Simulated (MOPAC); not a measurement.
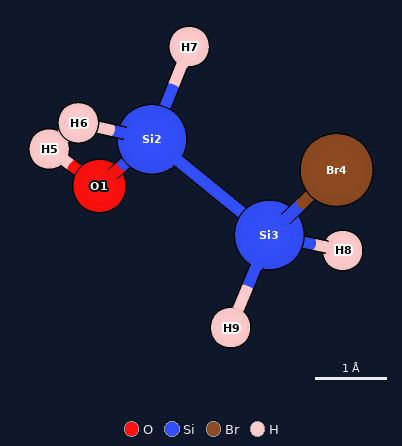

*The structure as given in the input (ball-and-stick view, seen at a tilt; atoms are numbered from 1 in the order of the input).*

Bond lengths as drawn: Br–Si 2.21 Å, H–O 0.97 Å, H–Si 1.48 to 1.49 Å, O–Si 1.66 Å and Si–Si 2.31 Å.

# Geometry relaxation of Si2H5BrO (part 1 of 2)

- system: Si2H5BrO, SMILES O[SiH2][SiH2]Br
- method: PM6-D3, closed shell, dispersion D3, COSMO solvent dmf (MOPAC 23.2.5)

Input file (run.mop)
```
LBFGS CYCLES=200 EPS=37.2 GNORM=1 PM6-D3 AUX(PRECISION=6) THREADS=1


O   1.02803 1  0.06027 1 -0.10939 1
Si  2.69081 1  0.05824 1 -0.07328 1
Si  3.49925 1 -0.06267 1  2.08382 1
Br  5.71089 1 -0.05931 1  2.07617 1
H   0.62310 1  0.10967 1 -0.99062 1
H   3.14533 1  1.29688 1 -0.75354 1
H   3.14534 1 -1.09661 1 -0.88771 1
H   3.03790 1 -1.31280 1  2.74883 1
H   3.03469 1  1.10328 1  2.88547 1
```

Command:
```bash
obabel -:"O[SiH2][SiH2]Br" --gen3d -omop -xk "LBFGS CYCLES=200 EPS=37.2 GNORM=1 PM6-D3 AUX(PRECISION=6) THREADS=1" -O run.mop
mopac run.mop
```

The program's output
```
MOPAC v23.2.5
PM6-D3 CALCULATION RESULTS

 *  PM6-D3     - CORRECT DISPERSION USING D3 METHOD
 *  EPS=37.2   - USE COSMO IMPLICIT SOLVATION MODEL
 *  LBFGS      - USE THE LBFGS GEOMETRY OPTIMIZER
 *  THREADS=1  - MULTI-THREADING NOT USED
 *  CYCLES=    - DO A MAXIMUM OF 200 STEPS
 *  GNORM      - EXIT WHEN GRADIENT NORM DROPS BELOW 1.000
 *  AUX        - OUTPUT AUXILIARY INFORMATION
LBFGS CYCLES=200 EPS=37.2 GNORM=1 PM6-D3 AUX(PRECISION=6) THREADS=1

   ATOM   CHEMICAL          X               Y               Z
  NUMBER   SYMBOL      (ANGSTROMS)     (ANGSTROMS)     (ANGSTROMS)

     1       O          1.02803000  *   0.06027000  *  -0.10939000  *
     2      Si          2.69081000  *   0.05824000  *  -0.07328000  *
     3      Si          3.49925000  *  -0.06267000  *   2.08382000  *
     4      Br          5.71089000  *  -0.05931000  *   2.07617000  *
     5       H          0.62310000  *   0.10967000  *  -0.99062000  *
     6       H          3.14533000  *   1.29688000  *  -0.75354000  *
     7       H          3.14534000  *  -1.09661000  *  -0.88771000  *
     8       H          3.03790000  *  -1.31280000  *   2.74883000  *
     9       H          3.03469000  *   1.10328000  *   2.88547000  *

          CARTESIAN COORDINATES

    NO.       ATOM           X           Y           Z

     1         O          1.0280      0.0603     -0.1094
     2        Si          2.6908      0.0582     -0.0733
     3        Si          3.4992     -0.0627      2.0838
     4        Br          5.7109     -0.0593      2.0762
     5         H          0.6231      0.1097     -0.9906
     6         H          3.1453      1.2969     -0.7535
     7         H          3.1453     -1.0966     -0.8877
     8         H          3.0379     -1.3128      2.7488
     9         H          3.0347      1.1033      2.8855

           Empirical Formula: H5 O Si2 Br  =     9 atoms

      MOLECULAR POINT GROUP   :   Cs

      RHF CALCULATION, NO. OF DOUBLY OCCUPIED LEVELS = 13

          Geometry optimization using L-BFGS
 CYCLE:     1 TIME:   0.023 TIME LEFT:  2.00D  GRAD.:    68.672 HEAT: -86.14244
 CYCLE:     2 TIME:   0.012 TIME LEFT:  2.00D  GRAD.:    68.197 HEAT: -86.19248
 CYCLE:     3 TIME:   0.012 TIME LEFT:  2.00D  GRAD.:    24.141 HEAT: -91.12318
 CYCLE:     4 TIME:   0.008 TIME LEFT:  2.00D  GRAD.:    22.422 HEAT: -92.11498
 CYCLE:     5 TIME:   0.012 TIME LEFT:  2.00D  GRAD.:    35.747 HEAT: -95.16609
 CYCLE:     6 TIME:   0.016 TIME LEFT:  2.00D  GRAD.:    59.019 HEAT: -96.00860
 CYCLE:     7 TIME:   0.012 TIME LEFT:  2.00D  GRAD.:    48.555 HEAT: -97.61430
 CYCLE:     8 TIME:   0.012 TIME LEFT:  2.00D  GRAD.:    11.781 HEAT: -98.75515
 CYCLE:     9 TIME:   0.008 TIME LEFT:  2.00D  GRAD.:     9.266 HEAT: -98.90203
 CYCLE:    10 TIME:   0.012 TIME LEFT:  2.00D  GRAD.:     8.682 HEAT: -99.18926
 CYCLE:    11 TIME:   0.012 TIME LEFT:  2.00D  GRAD.:     8.922 HEAT: -99.39560
 CYCLE:    12 TIME:   0.012 TIME LEFT:  2.00D  GRAD.:     9.584 HEAT: -99.60048
 CYCLE:    13 TIME:   0.012 TIME LEFT:  2.00D  GRAD.:     5.335 HEAT: -99.76516
 CYCLE:    14 TIME:   0.008 TIME LEFT:  2.00D  GRAD.:     3.913 HEAT: -99.83689
 CYCLE:    15 TIME:   0.012 TIME LEFT:  2.00D  GRAD.:     5.314 HEAT: -99.86572
 CYCLE:    16 TIME:   0.012 TIME LEFT:  2.00D  GRAD.:     1.775 HEAT: -99.88761
 CYCLE:    17 TIME:   0.012 TIME LEFT:  2.00D  GRAD.:     1.025 HEAT: -99.89235
 CYCLE:    18 TIME:   0.008 TIME LEFT:  2.00D  GRAD.:     0.833 HEAT: -99.89753

 -------------------------------------------------------------------------------
 LBFGS CYCLES=200 EPS=37.2 GNORM=1 PM6-D3 AUX(PRECISION=6) THREADS=1

     HERBERTS TEST WAS SATISFIED IN BFGS
     SCF FIELD WAS ACHIEVED

                              PM6-D3 CALCULATION

          FINAL HEAT OF FORMATION =        -99.89753 KCAL/MOL =    -417.97126 KJ/MOL
          VAN DER WAALS AREA      =        142.78 SQUARE ANGSTROMS

          DIELECTRIC ENERGY       =         -0.30507 EV
          COSMO AREA              =        142.78 SQUARE ANGSTROMS
          COSMO VOLUME            =        139.32 CUBIC ANGSTROMS

          GRADIENT NORM           =          0.83307          =       0.27769 PER ATOM
          IONIZATION POTENTIAL    =          8.845246 EV
          HOMO LUMO ENERGIES (EV) =         -8.845 -1.379
          NO. OF FILLED LEVELS    =         13
          MOLECULAR WEIGHT        =        157.1139         POINT GROUP:  Cs

          MOLECULAR DIMENSIONS (Angstroms)

            Atom       Atom       Distance
            H     5   Br     4     5.89259
            H     9    H     7     4.12044
            H     8    H     6     3.91652

          SCF CALCULATIONS        =         20

          WALL-CLOCK TIME         =      0.230 SECONDS
          COMPUTATION TIME        =      0.203 SECONDS

   ATOM   CHEMICAL          X               Y               Z
  NUMBER   SYMBOL      (ANGSTROMS)     (ANGSTROMS)     (ANGSTROMS)

     1       O          1.22021733  *   0.07828936  *  -0.41883627  *
     2      Si          2.76748754  *   0.05909789  *  -0.08190749  *
     3      Si          3.31797285  *  -0.05733113  *   1.99276312  *
     4      Br          5.66523750  *  -0.04966636  *   1.88615359  *
     5       H          0.31900965  *   0.08873993  *  -0.58797227  *
     6       H          3.35403571  *   1.29968732  *  -0.62122792  *
     7       H          3.35032939  *  -1.11399999  *  -0.75928270  *
     8       H          2.96201961  *  -1.31407596  *   2.72712552  *
     9       H          2.95903043  *   1.10620893  *   2.86538745  *

                             CARTESIAN COORDINATES

   1    O        1.220217328     0.078289364    -0.418836266
   2   Si        2.767487541     0.059097887    -0.081907493
   3   Si        3.317972851    -0.057331127     1.992763119
   4   Br        5.665237500    -0.049666356     1.886153590
   5    H        0.319009645     0.088739934    -0.587972269
   6    H        3.354035705     1.299687321    -0.621227918
   7    H        3.350329387    -1.113999991    -0.759282696
   8    H        2.962019609    -1.314075965     2.727125519
   9    H        2.959030433     1.106208933     2.865387448

           Empirical Formula: H5 O Si2 Br  =     9 atoms

      MOLECULAR POINT GROUP   :   Cs

                  EIGENVALUES
 -30.35887 -28.40456 -21.80634 -19.18869 -15.69420 -14.67219 -14.42215 -12.48569
 -11.91151 -11.20046 -11.02174 -10.62156  -8.84525  -1.37927  -0.48748  -0.12448
   0.24348   0.63443   1.17148   1.25016   1.36116   1.96562   2.01016   2.09553
   2.72437   3.31145   3.90604   4.35461   4.61840   4.73673   6.31890 115.02181
 115.06917 115.08193 115.33113 115.33309

              NET ATOMIC CHARGES AND DIPOLE CONTRIBUTIONS

  ATOM NO.   TYPE          CHARGE      No. of ELECS.   s-Pop       p-Pop       d-Pop
    1          O          -0.530060        6.5301     1.55575     4.97431
    2         Si           0.284423        3.7156     1.13481     1.64017     0.94059
    3         Si           0.312696        3.6873     1.26402     1.95706     0.46623
    4         Br          -0.392944        7.3929     1.97071     5.41887     0.00336
    5          H           0.388815        0.6112     0.61119
    6          H          -0.028466        1.0285     1.02847
    7          H          -0.028629        1.0286     1.02863
    8          H          -0.002382        1.0024     1.00238
    9          H          -0.003452        1.0035     1.00345
 DIPOLE           X         Y         Z       TOTAL
 POINT-CHG.    -5.441     0.027    -0.600     5.474
 HYBRID         0.042     0.009     0.014     0.045
 SUM           -5.400     0.035    -0.586     5.432

          ATOMIC ORBITAL ELECTRON POPULATIONS

     Atom    s        px        py        pz      x^2-y^2     xz        z^2       yz        xy
    1  O   1.55575   1.39898   1.80356   1.77177
    2 Si   1.13481   0.32627   0.69277   0.62113   0.15640   0.19388   0.20694   0.09975   0.28362
    3 Si   1.26402   0.38840   0.76019   0.80847   0.10396   0.08228   0.06826   0.14866   0.06308
    4 Br   1.97071   1.53023   1.95258   1.93607   0.00142   0.00078   0.00047   0.00006   0.00064
    5  H   0.61119
    6  H   1.02847
    7  H   1.02863
    8  H   1.00238
    9  H   1.00345

 *                    *
 * JOB ENDED NORMALLY *
 *                    *

 TOTAL JOB TIME:             0.23 SECONDS

 == MOPAC DONE ==
```

Trajectory as extended XYZ (Å, eV, eV/Å), 18 frames, from step=0 to step=17
```
9
Properties=species:S:1:pos:R:3:forces:R:3 step=0 energy=-3.73549
O     1.0280    0.0603   -0.1094   -0.1034   0.0377  -0.6432
Si    2.6908    0.0582   -0.0733    1.5562  -0.0675   1.1922
Si    3.4992   -0.0627    2.0838   -1.3189   0.0630  -1.1756
Br    5.7109   -0.0593    2.0762    0.8071   0.0010  -0.0050
H     0.6231    0.1097   -0.9906   -0.8265  -0.0092   0.1807
H     3.1453    1.2969   -0.7535   -0.0840  -0.1236   0.0981
H     3.1453   -1.0966   -0.8877   -0.0816   0.1116   0.1135
H     3.0379   -1.3128    2.7488    0.0253  -0.0678   0.1161
H     3.0347    1.1033    2.8855    0.0258   0.0549   0.1232
9
Properties=species:S:1:pos:R:3:forces:R:3 step=1 energy=-3.73766
O     1.0280    0.0603   -0.1095   -0.0944   0.0342  -0.6394
Si    2.6912    0.0582   -0.0730    1.5384  -0.0656   1.1838
Si    3.4989   -0.0627    2.0835   -1.3130   0.0628  -1.1704
Br    5.7111   -0.0593    2.0762    0.8036   0.0010  -0.0050
H     0.6229    0.1097   -0.9906   -0.8231  -0.0071   0.1807
H     3.1453    1.2969   -0.7535   -0.0819  -0.1235   0.0989
H     3.1453   -1.0966   -0.8877   -0.0806   0.1110   0.1138
H     3.0379   -1.3128    2.7489    0.0252  -0.0674   0.1153
H     3.0347    1.1033    2.8855    0.0257   0.0545   0.1223
9
Properties=species:S:1:pos:R:3:forces:R:3 step=2 energy=-3.95147
O     1.0522    0.0510   -0.1396    0.3876   0.0819  -0.5396
Si    2.7337    0.0603   -0.0226   -0.1016  -0.1465  -0.2507
Si    3.4316   -0.0592    2.0234   -0.1167  -0.0039   0.1862
Br    5.7528   -0.0593    2.0759    0.0705   0.0034  -0.0561
H     0.5796    0.1164   -0.9786   -0.4350  -0.0346   0.3783
H     3.1471    1.2890   -0.7444    0.0876  -0.0193   0.1984
H     3.1434   -1.0912   -0.8789    0.0861   0.1066   0.2692
H     3.0391   -1.3156    2.7538    0.0094   0.0652  -0.0935
H     3.0360    1.1055    2.8907    0.0121  -0.0528  -0.0922
9
Properties=species:S:1:pos:R:3:forces:R:3 step=3 energy=-3.99448
O     1.0700    0.0536   -0.1670    0.4237   0.0517  -0.3889
Si    2.7396    0.0543   -0.0233   -0.2828   0.0686  -0.2181
Si    3.4152   -0.0588    2.0206    0.1280  -0.0193   0.1677
Br    5.7629   -0.0591    2.0735   -0.0682   0.0043  -0.0617
H     0.5545    0.1156   -0.9613   -0.4827  -0.0196   0.2660
H     3.1505    1.2870   -0.7350    0.1385   0.0076   0.1851
H     3.1464   -1.0859   -0.8666    0.1902  -0.1044   0.1301
H     3.0396   -1.3135    2.7509   -0.0229  -0.0094  -0.0419
H     3.0367    1.1038    2.8879   -0.0238   0.0206  -0.0381
9
Properties=species:S:1:pos:R:3:forces:R:3 step=4 energy=-4.12679
O     1.1606    0.0679   -0.2904   -0.3423   0.0446  -0.5872
Si    2.7504    0.0545   -0.0243   -0.5876  -0.0290  -0.4343
Si    3.3735   -0.0595    2.0094    0.5531   0.0245   0.2590
Br    5.7901   -0.0582    2.0598   -0.3767   0.0037  -0.0808
H     0.4136    0.1104   -0.8870    0.2065  -0.0472   0.6586
H     3.1755    1.2817   -0.6882    0.3501   0.2859   0.0582
H     3.1797   -1.0922   -0.8242    0.3282  -0.2396   0.0611
H     3.0375   -1.3141    2.7433   -0.0709  -0.1079   0.0406
H     3.0345    1.1064    2.8813   -0.0603   0.0649   0.0247
9
Properties=species:S:1:pos:R:3:forces:R:3 step=5 energy=-4.16333
O     1.2311    0.0913   -0.4904   -1.5362  -0.0768   0.0007
Si    2.7408    0.0463   -0.0453   -0.4495   0.2567  -0.6367
Si    3.3479   -0.0565    1.9989    0.4471  -0.0951   0.2543
Br    5.8037   -0.0566    2.0352   -0.5500   0.0071  -0.1038
H     0.2496    0.0986   -0.7267    1.5922  -0.0049   0.4039
H     3.2374    1.3011   -0.6241    0.2702   0.0947   0.0866
H     3.2488   -1.1175   -0.7624    0.2730  -0.2369   0.0060
H     3.0289   -1.3255    2.7396   -0.0149   0.0650  -0.0125
H     3.0271    1.1158    2.8774   -0.0318  -0.0097   0.0015
9
Properties=species:S:1:pos:R:3:forces:R:3 step=6 energy=-4.23296
O     1.1524    0.0846   -0.4545    1.4057  -0.0140   0.4566
Si    2.7275    0.0691   -0.0700   -0.5664  -0.6249   0.0566
Si    3.3670   -0.0641    2.0102    0.1639   0.2136  -0.2012
Br    5.7775   -0.0564    2.0327   -0.3798  -0.0003  -0.0903
H     0.3413    0.1002   -0.7374   -0.9212   0.0063  -0.1744
H     3.2393    1.2961   -0.6237    0.3032   0.4652  -0.1821
H     3.2536   -1.1280   -0.7705    0.0499   0.1259   0.0822
H     3.0300   -1.3187    2.7381   -0.0514  -0.1062   0.0669
H     3.0266    1.1142    2.8774   -0.0039  -0.0655  -0.0142
```
